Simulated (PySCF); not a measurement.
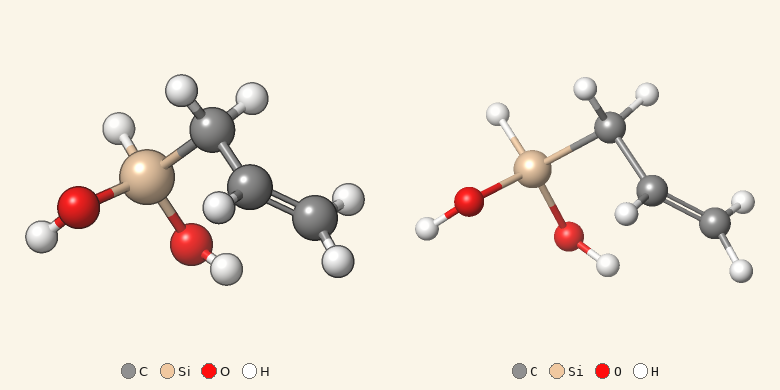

Simulated data, not a measurement (program: PySCF).

Two views of one molecule.

What does the picture show?

It has 14 atoms: 3 carbon, 8 hydrogen, 2 oxygen and 1 silicon (C₃H₈O₂Si). Its SMILES string is `C=CC[SiH](O)O`. It has no ring. Among its groups: alkene, Si–H bond, Si–O bond. This geometry has C1 symmetry. Coordination: 2 C trigonal planar; 1 C tetrahedral; 1 Si tetrahedral; 2 O bent.

Timing: the PBE0-D3(BJ)/def2-SVP geometry optimisation behind this (14 atoms in its input) took 1.8 min of wall time on one thread (processor not recorded).
